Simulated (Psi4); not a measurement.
**AgH (SMILES [AgH]): CISD/def2-TZVP (core potential)**

What is the energy change on altering one bond length of AgH at CISD/def2-TZVP (core potential)? The job is set up through a Python script.

The calculation is run with Psi4 1.11.

13 further runs of the same task are left out: 12 that didn't finish, 1 set aside as unsound or not needed.

## 1. The structure to begin with

AgH: 2 atoms, total charge 0, spin state singlet. As SMILES, `[AgH]`. Geometry: the measured bond length.

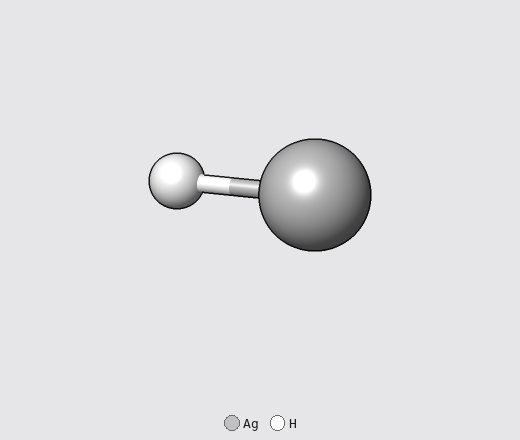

The structure, seen from a chosen angle (silver light grey, hydrogen white).

## 2. The energy at CISD/def2-TZVP (core potential)

Input file job.py:

```python
import psi4

psi4.set_memory(1600000000)
psi4.set_num_threads(1)
psi4.set_output_file('agh.out', False)

geom = psi4.geometry("""
0 1
Ag
H 1 1.6181
""")

psi4.set_options({
    'reference': 'rhf',
    'num_frozen_docc': 0,
    'scf_type': 'pk',
})

e_tot, wfn = psi4.energy('cisd/def2-TZVP', return_wfn=True)
print('E =', round(e_tot, 9))
```

Command:

```sh
python job.py
```

agh.out:

```text
[...]
    !!!  WARNING: ECP capability is in beta. Please check occupations closely.  !!!
[...]
  Running in c2v symmetry.
[...]
  Nuclear repulsion =    6.213687042043137
[...]
  Multiplicity = 1
[...]
  Nalpha       = 10
  Nbeta        = 10
[...]
    Number of basis functions: 46
[...]
   @RHF iter   1:  -146.62773161995145   -3.20855e-01   7.84121e-03 DIIS/ADIIS
[...]
   @RHF iter  11:  -146.65826634339516   -1.62004e-12   6.50545e-09 DIIS
[...]
    Orbital Energies [Eh]
    ---------------------
    Doubly Occupied:
       1A1    -4.347982     2A1    -2.803570     1B1    -2.798323
       1B2    -2.798323     3A1    -0.552200     2B2    -0.525454
       2B1    -0.525454     4A1    -0.521110     1A2    -0.521110
       5A1    -0.325841
[...]
  @RHF Final Energy:  -146.65826634339516
   => Energetics <=
    Nuclear Repulsion Energy =              6.2136870420431372
    One-Electron Energy =                -274.3051699835330055
    Two-Electron Energy =                 121.4332165980947167
    Total Energy =                       -146.6582663433951552
[...]
 Multipole Moments:
 ------------------------------------------------------------------------------------
     Multipole            Electronic (a.u.)      Nuclear  (a.u.)        Total (a.u.)
 ------------------------------------------------------------------------------------
 L = 1.  Multiply by 2.5417464519 to convert [e a0] to [Debye]
 Dipole X            :          0.0000000            0.0000000            0.0000000
 Dipole Y            :          0.0000000            0.0000000            0.0000000
 Dipole Z            :         -4.1535120            2.4866214           -1.6668906
 Magnitude           :                                                    1.6668906
[...]
      * SCS-MP2 total energy:                 -147.106147849194
[...]
      * MP2 total energy:                     -147.151367468224
[...]
      * CISD total energy:                    -147.093460330163
[...]
```

On the terminal:

```text
E = -147.09346033
```

Run time: 2.6 s. Hardware: 1 thread of Intel Xeon Platinum 8488C (Sapphire Rapids), shared host; peak memory 0.2 GiB.

## 3. The distorted shape, same level

Input file agh.xyz:

```xyz
2
AgH
Ag     0.000000     0.000000    -0.161800
H      0.000000     0.000000     1.618100
```

Input file job.py:

```python
import psi4

psi4.set_memory(1600000000)
psi4.set_num_threads(1)
psi4.core.set_output_file('run.log', False)

with open('agh.xyz') as f:
    atoms = ''.join(f.readlines()[2:])
geom = psi4.geometry('0 1\n' + atoms + '')

psi4.set_options({
    'reference': 'rhf',
    'num_frozen_docc': 0,
    'scf_type': 'pk',
})

energy_value = psi4.energy('cisd/def2-TZVP')
print(f'total energy {energy_value:.8f} hartree = {energy_value * 27.211386:.5f} eV')
```

Command:

```sh
python job.py
```

run.log:

```text
[...]
    !!!  WARNING: ECP capability is in beta. Please check occupations closely.  !!!
[...]
  Running in c2v symmetry.
[...]
  Nuclear repulsion =    5.648838138507781
[...]
  Multiplicity = 1
[...]
  Nalpha       = 10
  Nbeta        = 10
[...]
    Number of basis functions: 46
[...]
   @RHF iter   1:  -146.62802885613274   -3.57823e-01   7.25647e-03 ADIIS/DIIS
[...]
   @RHF iter  11:  -146.65847817412717   -2.27374e-12   7.66214e-09 DIIS
[...]
    Orbital Energies [Eh]
    ---------------------
    Doubly Occupied:
       1A1    -4.346483     2A1    -2.800551     1B1    -2.798814
       1B2    -2.798814     3A1    -0.537915     2B2    -0.523800
       2B1    -0.523800     1A2    -0.522849     4A1    -0.522849
       5A1    -0.321960
[...]
  @RHF Final Energy:  -146.65847817412717
   => Energetics <=
    Nuclear Repulsion Energy =              5.6488381385077808
    One-Electron Energy =                -273.2189642943598642
    Two-Electron Energy =                 120.9116479817249399
    Total Energy =                       -146.6584781741271684
[...]
 Multipole Moments:
 ------------------------------------------------------------------------------------
     Multipole            Electronic (a.u.)      Nuclear  (a.u.)        Total (a.u.)
 ------------------------------------------------------------------------------------
 L = 1.  Multiply by 2.5417464519 to convert [e a0] to [Debye]
 Dipole X            :          0.0000000            0.0000000            0.0000000
 Dipole Y            :          0.0000000            0.0000000            0.0000000
 Dipole Z            :         -4.5400408            2.7352682           -1.8047726
 Magnitude           :                                                    1.8047726
[...]
      * SCS-MP2 total energy:                 -147.100155856843
[...]
      * MP2 total energy:                     -147.144113424175
[...]
      * CISD total energy:                    -147.088812822247
[...]
```

Standard output:

```text
total energy -147.08881282 hartree = -4002.49046 eV
```

It took 2.7 s on 1 thread of Intel Xeon Platinum 8488C (Sapphire Rapids), shared host; peak memory 0.2 GiB.

## 4. Outcome

At CISD/def2-TZVP (core potential):

| quantity | value |
| --- | --- |
| first shape: total energy | -147.09346 Eh |
| first shape: HOMO energy (Hartree–Fock orbitals) | -8.87 eV |
| first shape: LUMO energy (Hartree–Fock orbitals) | 0.28 eV |
| first shape: HOMO–LUMO gap (Hartree–Fock orbitals) | 9.15 eV |
| first shape: correlation energy | -435.2 mEh |
| distorted shape: total energy | -147.08881 Eh |
| distorted shape: HOMO energy (Hartree–Fock orbitals) | -8.76 eV |
| distorted shape: LUMO energy (Hartree–Fock orbitals) | 0.15 eV |
| distorted shape: HOMO–LUMO gap (Hartree–Fock orbitals) | 8.91 eV |
| distorted shape: correlation energy | -430.3 mEh |
| energy change with the Ag1–H2 bond stretched from 1.618 to 1.780 Å | 0.126 eV |

In words: With the Ag1–H2 bond stretched from 1.618 to 1.780 Å the energy rises by 0.13 eV (12.2 kJ/mol). The first shape isn't relaxed at this level, so the change isn't measured from a minimum.
